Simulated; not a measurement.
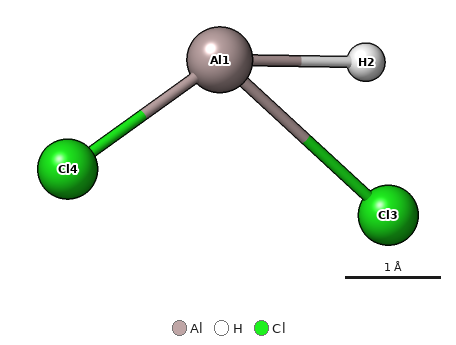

*The starting structure (ball-and-stick view, seen at a tilt; atoms are numbered from 1 in the order of the input). Sticks mark near contacts.*

Bond lengths as drawn: Al–Cl 2.11 to 2.58 Å and Al–H 1.71 Å.

## Molecular dynamics, with input and output: AlHCl₂ (part 1 of 3)

The run: molecular dynamics of AlHCl₂. Method and program: RKS r2SCAN-D4/6-31G*.

It belongs to a series of runs on one base structure; here: dynamics from the highest image of the converged band. Figures and captions count atoms from 1; the log counts them from 0 in places.

**The program's output**
```
Engine: dft, aarch64-unknown-linux-gnu
Functional definition: r2SCAN
  parameter k0 = 0.174
  parameter k1 = 0.065
  parameter a1 = 4.9479
  exchange = r2scan_x(k0 = k0, k1 = k1, a1 = a1)
  correlation = r2scan_c
702 factors; their error is unknown
mean field evaluation 1: about -31654.1956 eV, gradient 1.8e1 eV
mean field evaluation 2: about -31648.9053 eV, gradient 4.2e1 eV
mean field evaluation 4: about -31655.4103 eV, gradient 2.9e0 eV
mean field evaluation 8: about -31655.4429 eV, gradient 4.1e-2 eV
mean field evaluation 16: about -31655.4235 eV, gradient 6.7e-5 eV
mean field -31655.42352815 eV, -1163.3153578427 hartree, gradient 6.7e-5 eV, S^2 0.000000; 0 other end points of the search recorded, 0 dependent functions left out
the calculation of the forces begins
reference -31655.42353778 eV, -1163.3153581967 hartree; 24, 24 occupied and 35, 35 virtual orbitals, 702 factors
md step     0: t =     0.00 fs  T =   300.0 K  F+E_penalty+E_count = -31655.44335759 eV  E_kin = 0.077556 eV  conserved = -31655.36580160 eV  (27 SCF iters)
these checks for a lower state are left out or cut short: starts, cluster_reference, orbital_swaps, neighbouring_geometries, increment
702 factors; their error is unknown
mean field -31655.42363243 eV, -1163.3153616750 hartree, gradient 5.3e-6 eV, S^2 0.000000; 0 other end points of the search recorded, 0 dependent functions left out
the calculation of the forces begins
reference -31655.42364207 eV, -1163.3153620294 hartree; 24, 24 occupied and 35, 35 virtual orbitals, 702 factors
md step     1: t =     0.50 fs  T =   300.2 K  F+E_penalty+E_count = -31655.44339798 eV  E_kin = 0.077598 eV  conserved = -31655.36580017 eV  (31 SCF iters)
[... from here on the SCF iterations and repeated set-up lines of each step are left out, up to the last step ...]
md step     2: t =     1.00 fs  T =   301.0 K  F+E_penalty+E_count = -31655.44360864 eV  E_kin = 0.077812 eV  conserved = -31655.36579658 eV  (30 SCF iters)
md step     3: t =     1.50 fs  T =   302.7 K  F+E_penalty+E_count = -31655.44405219 eV  E_kin = 0.078261 eV  conserved = -31655.36579078 eV  (31 SCF iters)
md step     4: t =     2.00 fs  T =   305.8 K  F+E_penalty+E_count = -31655.44482638 eV  E_kin = 0.079044 eV  conserved = -31655.36578274 eV  (31 SCF iters)
md step     5: t =     2.50 fs  T =   310.6 K  F+E_penalty+E_count = -31655.44606391 eV  E_kin = 0.080291 eV  conserved = -31655.36577254 eV  (31 SCF iters)
md step     6: t =     3.00 fs  T =   317.9 K  F+E_penalty+E_count = -31655.44793107 eV  E_kin = 0.082171 eV  conserved = -31655.36576037 eV  (32 SCF iters)
md step     7: t =     3.50 fs  T =   328.3 K  F+E_penalty+E_count = -31655.45062483 eV  E_kin = 0.084879 eV  conserved = -31655.36574627 eV  (33 SCF iters)
md step     8: t =     4.00 fs  T =   342.9 K  F+E_penalty+E_count = -31655.45436926 eV  E_kin = 0.088639 eV  conserved = -31655.36573050 eV  (32 SCF iters)
md step     9: t =     4.50 fs  T =   362.4 K  F+E_penalty+E_count = -31655.45941111 eV  E_kin = 0.093697 eV  conserved = -31655.36571390 eV  (32 SCF iters)
md step    10: t =     5.00 fs  T =   388.0 K  F+E_penalty+E_count = -31655.46601397 eV  E_kin = 0.100318 eV  conserved = -31655.36569647 eV  (32 SCF iters)
md step    11: t =     5.50 fs  T =   420.8 K  F+E_penalty+E_count = -31655.47445554 eV  E_kin = 0.108777 eV  conserved = -31655.36567842 eV  (32 SCF iters)
md step    12: t =     6.00 fs  T =   461.7 K  F+E_penalty+E_count = -31655.48502532 eV  E_kin = 0.119365 eV  conserved = -31655.36565997 eV  (32 SCF iters)
md step    13: t =     6.50 fs  T =   512.1 K  F+E_penalty+E_count = -31655.49802417 eV  E_kin = 0.132384 eV  conserved = -31655.36564065 eV  (31 SCF iters)
md step    14: t =     7.00 fs  T =   573.1 K  F+E_penalty+E_count = -31655.51376842 eV  E_kin = 0.148148 eV  conserved = -31655.36562037 eV  (31 SCF iters)
md step    15: t =     7.50 fs  T =   646.0 K  F+E_penalty+E_count = -31655.53259495 eV  E_kin = 0.166996 eV  conserved = -31655.36559879 eV  (31 SCF iters)
md step    16: t =     8.00 fs  T =   732.2 K  F+E_penalty+E_count = -31655.55486924 eV  E_kin = 0.189293 eV  conserved = -31655.36557577 eV  (32 SCF iters)
md step    17: t =     8.50 fs  T =   833.4 K  F+E_penalty+E_count = -31655.58099288 eV  E_kin = 0.215442 eV  conserved = -31655.36555072 eV  (28 SCF iters)
md step    18: t =     9.00 fs  T =   951.1 K  F+E_penalty+E_count = -31655.61141176 eV  E_kin = 0.245888 eV  conserved = -31655.36552367 eV  (31 SCF iters)
md step    19: t =     9.50 fs  T =  1087.4 K  F+E_penalty+E_count = -31655.64661976 eV  E_kin = 0.281125 eV  conserved = -31655.36549518 eV  (32 SCF iters)
md step    20: t =    10.00 fs  T =  1244.4 K  F+E_penalty+E_count = -31655.68715710 eV  E_kin = 0.321691 eV  conserved = -31655.36546605 eV  (31 SCF iters)
md step    21: t =    10.50 fs  T =  1424.1 K  F+E_penalty+E_count = -31655.73360087 eV  E_kin = 0.368163 eV  conserved = -31655.36543820 eV  (31 SCF iters, 3 dispersion substeps)
md step    22: t =    11.00 fs  T =  1629.0 K  F+E_penalty+E_count = -31655.78654143 eV  E_kin = 0.421127 eV  conserved = -31655.36541418 eV  (31 SCF iters, 3 dispersion substeps)
md step    23: t =    11.50 fs  T =  1861.2 K  F+E_penalty+E_count = -31655.84654833 eV  E_kin = 0.481151 eV  conserved = -31655.36539728 eV  (31 SCF iters, 3 dispersion substeps)
md step    24: t =    12.00 fs  T =  2122.6 K  F+E_penalty+E_count = -31655.91412550 eV  E_kin = 0.548735 eV  conserved = -31655.36539051 eV  (31 SCF iters, 3 dispersion substeps)
md step    25: t =    12.50 fs  T =  2414.8 K  F+E_penalty+E_count = -31655.98966230 eV  E_kin = 0.624263 eV  conserved = -31655.36539908 eV  (31 SCF iters, 3 dispersion substeps)
md step    26: t =    13.00 fs  T =  2738.4 K  F+E_penalty+E_count = -31656.07336777 eV  E_kin = 0.707941 eV  conserved = -31655.36542708 eV  (30 SCF iters, 3 dispersion substeps)
md step    27: t =    13.50 fs  T =  3093.5 K  F+E_penalty+E_count = -31656.16520328 eV  E_kin = 0.799724 eV  conserved = -31655.36547909 eV  (31 SCF iters, 3 dispersion substeps)
md step    28: t =    14.00 fs  T =  3478.5 K  F+E_penalty+E_count = -31656.26482012 eV  E_kin = 0.899261 eV  conserved = -31655.36555871 eV  (31 SCF iters, 3 dispersion substeps)
md step    29: t =    14.50 fs  T =  3890.7 K  F+E_penalty+E_count = -31656.37149843 eV  E_kin = 1.005828 eV  conserved = -31655.36567044 eV  (30 SCF iters, 3 dispersion substeps)
md step    30: t =    15.00 fs  T =  4325.7 K  F+E_penalty+E_count = -31656.48410019 eV  E_kin = 1.118290 eV  conserved = -31655.36581007 eV  (30 SCF iters, 3 dispersion substeps)
md step    31: t =    15.50 fs  T =  4777.7 K  F+E_penalty+E_count = -31656.60109728 eV  E_kin = 1.235124 eV  conserved = -31655.36597312 eV  (29 SCF iters, 3 dispersion substeps)
md step    32: t =    16.00 fs  T =  5239.4 K  F+E_penalty+E_count = -31656.72063316 eV  E_kin = 1.354481 eV  conserved = -31655.36615263 eV  (27 SCF iters, 3 dispersion substeps)
md step    33: t =    16.50 fs  T =  5702.8 K  F+E_penalty+E_count = -31656.84062030 eV  E_kin = 1.474282 eV  conserved = -31655.36633799 eV  (28 SCF iters, 3 dispersion substeps)
md step    34: t =    17.00 fs  T =  6159.5 K  F+E_penalty+E_count = -31656.95887816 eV  E_kin = 1.592359 eV  conserved = -31655.36651909 eV  (28 SCF iters, 3 dispersion substeps)
md step    35: t =    17.50 fs  T =  6601.3 K  F+E_penalty+E_count = -31657.07326978 eV  E_kin = 1.706581 eV  conserved = -31655.36668917 eV  (28 SCF iters, 3 dispersion substeps)
md step    36: t =    18.00 fs  T =  7020.6 K  F+E_penalty+E_count = -31657.18180607 eV  E_kin = 1.814964 eV  conserved = -31655.36684209 eV  (27 SCF iters, 3 dispersion substeps)
md step    37: t =    18.50 fs  T =  7410.5 K  F+E_penalty+E_count = -31657.28273658 eV  E_kin = 1.915763 eV  conserved = -31655.36697407 eV  (28 SCF iters, 3 dispersion substeps)
md step    38: t =    19.00 fs  T =  7765.4 K  F+E_penalty+E_count = -31657.37460673 eV  E_kin = 2.007524 eV  conserved = -31655.36708274 eV  (28 SCF iters, 3 dispersion substeps)
md step    39: t =    19.50 fs  T =  8081.1 K  F+E_penalty+E_count = -31657.45629722 eV  E_kin = 2.089132 eV  conserved = -31655.36716519 eV  (28 SCF iters, 3 dispersion substeps)
md step    40: t =    20.00 fs  T =  8354.6 K  F+E_penalty+E_count = -31657.52704910 eV  E_kin = 2.159827 eV  conserved = -31655.36722244 eV  (28 SCF iters, 3 dispersion substeps)
md step    41: t =    20.50 fs  T =  8584.3 K  F+E_penalty+E_count = -31657.58645579 eV  E_kin = 2.219202 eV  conserved = -31655.36725368 eV  (28 SCF iters, 3 dispersion substeps)
md step    42: t =    21.00 fs  T =  8769.9 K  F+E_penalty+E_count = -31657.63445101 eV  E_kin = 2.267189 eV  conserved = -31655.36726226 eV  (28 SCF iters, 3 dispersion substeps)
md step    43: t =    21.50 fs  T =  8912.3 K  F+E_penalty+E_count = -31657.67126509 eV  E_kin = 2.304014 eV  conserved = -31655.36725100 eV  (28 SCF iters, 3 dispersion substeps)
md step    44: t =    22.00 fs  T =  9013.4 K  F+E_penalty+E_count = -31657.69737280 eV  E_kin = 2.330149 eV  conserved = -31655.36722426 eV  (28 SCF iters, 3 dispersion substeps)
md step    45: t =    22.50 fs  T =  9075.7 K  F+E_penalty+E_count = -31657.71343481 eV  E_kin = 2.346250 eV  conserved = -31655.36718512 eV  (27 SCF iters, 3 dispersion substeps)
md step    46: t =    23.00 fs  T =  9102.2 K  F+E_penalty+E_count = -31657.72024475 eV  E_kin = 2.353108 eV  conserved = -31655.36713725 eV  (28 SCF iters, 3 dispersion substeps)
md step    47: t =    23.50 fs  T =  9096.4 K  F+E_penalty+E_count = -31657.71867553 eV  E_kin = 2.351591 eV  conserved = -31655.36708501 eV  (28 SCF iters, 3 dispersion substeps)
md step    48: t =    24.00 fs  T =  9061.5 K  F+E_penalty+E_count = -31657.70962108 eV  E_kin = 2.342589 eV  conserved = -31655.36703214 eV  (28 SCF iters, 3 dispersion substeps)
md step    49: t =    24.50 fs  T =  9001.1 K  F+E_penalty+E_count = -31657.69394768 eV  E_kin = 2.326966 eV  conserved = -31655.36698155 eV  (28 SCF iters, 3 dispersion substeps)
md step    50: t =    25.00 fs  T =  8918.2 K  F+E_penalty+E_count = -31657.67246130 eV  E_kin = 2.305527 eV  conserved = -31655.36693446 eV  (28 SCF iters, 3 dispersion substeps)
md step    51: t =    25.50 fs  T =  8815.6 K  F+E_penalty+E_count = -31657.64588959 eV  E_kin = 2.278999 eV  conserved = -31655.36689108 eV  (28 SCF iters, 3 dispersion substeps)
md step    52: t =    26.00 fs  T =  8695.8 K  F+E_penalty+E_count = -31657.61488248 eV  E_kin = 2.248030 eV  conserved = -31655.36685206 eV  (28 SCF iters, 3 dispersion substeps)
md step    53: t =    26.50 fs  T =  8561.0 K  F+E_penalty+E_count = -31657.58000537 eV  E_kin = 2.213185 eV  conserved = -31655.36682000 eV  (28 SCF iters, 3 dispersion substeps)
md step    54: t =    27.00 fs  T =  8413.0 K  F+E_penalty+E_count = -31657.54171465 eV  E_kin = 2.174920 eV  conserved = -31655.36679500 eV  (28 SCF iters, 3 dispersion substeps)
md step    55: t =    27.50 fs  T =  8253.0 K  F+E_penalty+E_count = -31657.50035363 eV  E_kin = 2.133575 eV  conserved = -31655.36677882 eV  (28 SCF iters, 3 dispersion substeps)
md step    56: t =    28.00 fs  T =  8082.1 K  F+E_penalty+E_count = -31657.45614408 eV  E_kin = 2.089374 eV  conserved = -31655.36677019 eV  (27 SCF iters, 3 dispersion substeps)
md step    57: t =    28.50 fs  T =  7900.5 K  F+E_penalty+E_count = -31657.40920525 eV  E_kin = 2.042441 eV  conserved = -31655.36676414 eV  (27 SCF iters, 3 dispersion substeps)
md step    58: t =    29.00 fs  T =  7708.6 K  F+E_penalty+E_count = -31657.35959497 eV  E_kin = 1.992832 eV  conserved = -31655.36676267 eV  (28 SCF iters, 3 dispersion substeps)
md step    59: t =    29.50 fs  T =  7506.3 K  F+E_penalty+E_count = -31657.30730385 eV  E_kin = 1.940538 eV  conserved = -31655.36676581 eV  (27 SCF iters, 3 dispersion substeps)
md step    60: t =    30.00 fs  T =  7293.4 K  F+E_penalty+E_count = -31657.25225699 eV  E_kin = 1.885482 eV  conserved = -31655.36677547 eV  (28 SCF iters, 3 dispersion substeps)
md step    61: t =    30.50 fs  T =  7069.2 K  F+E_penalty+E_count = -31657.19431515 eV  E_kin = 1.827528 eV  conserved = -31655.36678720 eV  (27 SCF iters, 3 dispersion substeps)
md step    62: t =    31.00 fs  T =  6833.2 K  F+E_penalty+E_count = -31657.13331994 eV  E_kin = 1.766523 eV  conserved = -31655.36679727 eV  (28 SCF iters, 3 dispersion substeps)
md step    63: t =    31.50 fs  T =  6584.9 K  F+E_penalty+E_count = -31657.06913751 eV  E_kin = 1.702333 eV  conserved = -31655.36680439 eV  (28 SCF iters, 3 dispersion substeps)
md step    64: t =    32.00 fs  T =  6323.8 K  F+E_penalty+E_count = -31657.00164737 eV  E_kin = 1.634829 eV  conserved = -31655.36681870 eV  (28 SCF iters, 3 dispersion substeps)
md step    65: t =    32.50 fs  T =  6049.1 K  F+E_penalty+E_count = -31656.93065511 eV  E_kin = 1.563817 eV  conserved = -31655.36683809 eV  (29 SCF iters, 3 dispersion substeps)
md step    66: t =    33.00 fs  T =  5759.7 K  F+E_penalty+E_count = -31656.85586171 eV  E_kin = 1.488992 eV  conserved = -31655.36686977 eV  (30 SCF iters, 3 dispersion substeps)
md step    67: t =    33.50 fs  T =  5453.7 K  F+E_penalty+E_count = -31656.77679518 eV  E_kin = 1.409879 eV  conserved = -31655.36691635 eV  (29 SCF iters, 3 dispersion substeps)
md step    68: t =    34.00 fs  T =  5128.3 K  F+E_penalty+E_count = -31656.69275067 eV  E_kin = 1.325769 eV  conserved = -31655.36698177 eV  (30 SCF iters, 3 dispersion substeps)
md step    69: t =    34.50 fs  T =  4780.0 K  F+E_penalty+E_count = -31656.60278629 eV  E_kin = 1.235727 eV  conserved = -31655.36705955 eV  (30 SCF iters, 3 dispersion substeps)
md step    70: t =    35.00 fs  T =  4404.6 K  F+E_penalty+E_count = -31656.50582031 eV  E_kin = 1.138676 eV  conserved = -31655.36714413 eV  (30 SCF iters, 3 dispersion substeps)
md step    71: t =    35.50 fs  T =  3998.2 K  F+E_penalty+E_count = -31656.40082009 eV  E_kin = 1.033609 eV  conserved = -31655.36721095 eV  (29 SCF iters, 3 dispersion substeps)
md step    72: t =    36.00 fs  T =  3558.8 K  F+E_penalty+E_count = -31656.28722665 eV  E_kin = 0.920018 eV  conserved = -31655.36720881 eV  (30 SCF iters, 3 dispersion substeps)
md step    73: t =    36.50 fs  T =  3089.0 K  F+E_penalty+E_count = -31656.16565377 eV  E_kin = 0.798560 eV  conserved = -31655.36709363 eV  (28 SCF iters, 3 dispersion substeps)
md step    74: t =    37.00 fs  T =  2599.0 K  F+E_penalty+E_count = -31656.03869542 eV  E_kin = 0.671902 eV  conserved = -31655.36679333 eV  (28 SCF iters, 3 dispersion substeps)
md step    75: t =    37.50 fs  T =  2110.1 K  F+E_penalty+E_count = -31655.91180521 eV  E_kin = 0.545514 eV  conserved = -31655.36629143 eV  (26 SCF iters, 3 dispersion substeps)
md step    76: t =    38.00 fs  T =  1655.7 K  F+E_penalty+E_count = -31655.79363396 eV  E_kin = 0.428038 eV  conserved = -31655.36559594 eV  (30 SCF iters, 3 dispersion substeps)
md step    77: t =    38.50 fs  T =  1279.6 K  F+E_penalty+E_count = -31655.69561114 eV  E_kin = 0.330791 eV  conserved = -31655.36481990 eV  (29 SCF iters, 3 dispersion substeps)
md step    78: t =    39.00 fs  T =  1029.1 K  F+E_penalty+E_count = -31655.63019587 eV  E_kin = 0.266053 eV  conserved = -31655.36414327 eV  (30 SCF iters, 3 dispersion substeps)
md step    79: t =    39.50 fs  T =   944.9 K  F+E_penalty+E_count = -31655.60804938 eV  E_kin = 0.244274 eV  conserved = -31655.36377557 eV  (30 SCF iters, 3 dispersion substeps)
md step    80: t =    40.00 fs  T =  1048.4 K  F+E_penalty+E_count = -31655.63488811 eV  E_kin = 0.271026 eV  conserved = -31655.36386229 eV  (29 SCF iters, 3 dispersion substeps)
md step    81: t =    40.50 fs  T =  1334.3 K  F+E_penalty+E_count = -31655.70935775 eV  E_kin = 0.344950 eV  conserved = -31655.36440743 eV  (28 SCF iters, 3 dispersion substeps)
md step    82: t =    41.00 fs  T =  1770.8 K  F+E_penalty+E_count = -31655.82305297 eV  E_kin = 0.457788 eV  conserved = -31655.36526455 eV  (28 SCF iters, 3 dispersion substeps)
md step    83: t =    41.50 fs  T =  2307.5 K  F+E_penalty+E_count = -31655.96275516 eV  E_kin = 0.596541 eV  conserved = -31655.36621367 eV  (28 SCF iters, 3 dispersion substeps)
md step    84: t =    42.00 fs  T =  2888.7 K  F+E_penalty+E_count = -31656.11382167 eV  E_kin = 0.746789 eV  conserved = -31655.36703253 eV  (28 SCF iters, 3 dispersion substeps)
md step    85: t =    42.50 fs  T =  3465.2 K  F+E_penalty+E_count = -31656.26343481 eV  E_kin = 0.895824 eV  conserved = -31655.36761120 eV  (28 SCF iters, 3 dispersion substeps)
md step    86: t =    43.00 fs  T =  4001.6 K  F+E_penalty+E_count = -31656.40242339 eV  E_kin = 1.034501 eV  conserved = -31655.36792245 eV  (28 SCF iters, 3 dispersion substeps)
md step    87: t =    43.50 fs  T =  4478.2 K  F+E_penalty+E_count = -31656.52570853 eV  E_kin = 1.157701 eV  conserved = -31655.36800739 eV  (27 SCF iters, 3 dispersion substeps)
md step    88: t =    44.00 fs  T =  4888.5 K  F+E_penalty+E_count = -31656.63170808 eV  E_kin = 1.263778 eV  conserved = -31655.36792962 eV  (28 SCF iters, 3 dispersion substeps)
md step    89: t =    44.50 fs  T =  5235.9 K  F+E_penalty+E_count = -31656.72134245 eV  E_kin = 1.353581 eV  conserved = -31655.36776097 eV  (28 SCF iters, 3 dispersion substeps)
md step    90: t =    45.00 fs  T =  5529.3 K  F+E_penalty+E_count = -31656.79699418 eV  E_kin = 1.429435 eV  conserved = -31655.36755913 eV  (28 SCF iters, 3 dispersion substeps)
md step    91: t =    45.50 fs  T =  5780.0 K  F+E_penalty+E_count = -31656.86161076 eV  E_kin = 1.494251 eV  conserved = -31655.36736005 eV  (28 SCF iters, 3 dispersion substeps)
md step    92: t =    46.00 fs  T =  5999.3 K  F+E_penalty+E_count = -31656.91811737 eV  E_kin = 1.550935 eV  conserved = -31655.36718258 eV  (26 SCF iters, 3 dispersion substeps)
md step    93: t =    46.50 fs  T =  6197.0 K  F+E_penalty+E_count = -31656.96908814 eV  E_kin = 1.602054 eV  conserved = -31655.36703450 eV  (28 SCF iters, 3 dispersion substeps)
md step    94: t =    47.00 fs  T =  6381.2 K  F+E_penalty+E_count = -31657.01659635 eV  E_kin = 1.649675 eV  conserved = -31655.36692094 eV  (26 SCF iters, 3 dispersion substeps)
md step    95: t =    47.50 fs  T =  6557.8 K  F+E_penalty+E_count = -31657.06216598 eV  E_kin = 1.695326 eV  conserved = -31655.36683996 eV  (28 SCF iters, 3 dispersion substeps)
md step    96: t =    48.00 fs  T =  6730.8 K  F+E_penalty+E_count = -31657.10681836 eV  E_kin = 1.740034 eV  conserved = -31655.36678439 eV  (28 SCF iters, 3 dispersion substeps)
md step    97: t =    48.50 fs  T =  6902.5 K  F+E_penalty+E_count = -31657.15118963 eV  E_kin = 1.784440 eV  conserved = -31655.36674945 eV  (28 SCF iters, 3 dispersion substeps)
md step    98: t =    49.00 fs  T =  7074.6 K  F+E_penalty+E_count = -31657.19564890 eV  E_kin = 1.828917 eV  conserved = -31655.36673212 eV  (28 SCF iters, 3 dispersion substeps)
md step    99: t =    49.50 fs  T =  7247.5 K  F+E_penalty+E_count = -31657.24034346 eV  E_kin = 1.873615 eV  conserved = -31655.36672806 eV  (28 SCF iters, 3 dispersion substeps)
md step   100: t =    50.00 fs  T =  7421.1 K  F+E_penalty+E_count = -31657.28523109 eV  E_kin = 1.918500 eV  conserved = -31655.36673127 eV  (28 SCF iters, 3 dispersion substeps)
md step   101: t =    50.50 fs  T =  7594.8 K  F+E_penalty+E_count = -31657.33013945 eV  E_kin = 1.963398 eV  conserved = -31655.36674109 eV  (27 SCF iters, 3 dispersion substeps)
md step   102: t =    51.00 fs  T =  7767.4 K  F+E_penalty+E_count = -31657.37479670 eV  E_kin = 2.008040 eV  conserved = -31655.36675647 eV  (26 SCF iters, 3 dispersion substeps)
md step   103: t =    51.50 fs  T =  7937.8 K  F+E_penalty+E_count = -31657.41885644 eV  E_kin = 2.052081 eV  conserved = -31655.36677518 eV  (27 SCF iters, 3 dispersion substeps)
md step   104: t =    52.00 fs  T =  8104.3 K  F+E_penalty+E_count = -31657.46192109 eV  E_kin = 2.095123 eV  conserved = -31655.36679845 eV  (28 SCF iters, 3 dispersion substeps)
md step   105: t =    52.50 fs  T =  8265.2 K  F+E_penalty+E_count = -31657.50354593 eV  E_kin = 2.136725 eV  conserved = -31655.36682111 eV  (27 SCF iters, 3 dispersion substeps)
md step   106: t =    53.00 fs  T =  8418.8 K  F+E_penalty+E_count = -31657.54328046 eV  E_kin = 2.176435 eV  conserved = -31655.36684567 eV  (28 SCF iters, 3 dispersion substeps)
md step   107: t =    53.50 fs  T =  8563.3 K  F+E_penalty+E_count = -31657.58065012 eV  E_kin = 2.213773 eV  conserved = -31655.36687688 eV  (28 SCF iters, 3 dispersion substeps)
md step   108: t =    54.00 fs  T =  8696.4 K  F+E_penalty+E_count = -31657.61510141 eV  E_kin = 2.248186 eV  conserved = -31655.36691533 eV  (27 SCF iters, 3 dispersion substeps)
md step   109: t =    54.50 fs  T =  8815.6 K  F+E_penalty+E_count = -31657.64596755 eV  E_kin = 2.279003 eV  conserved = -31655.36696406 eV  (27 SCF iters, 3 dispersion substeps)
```

Run time: the r2SCAN-D4/6-31G* dynamics run behind this (4 atoms in its input) needed 8.6 min (wall time) on one thread of Arm Neoverse V2, with a peak memory of 0.11 GiB. Launch command: `dft run input.yaml --threads 1 --pin off --max-ram 2048MiB --backend cpu --events-out ev --progress --plain --runs-dir out`. The host was shared with other jobs. The program was a development build.
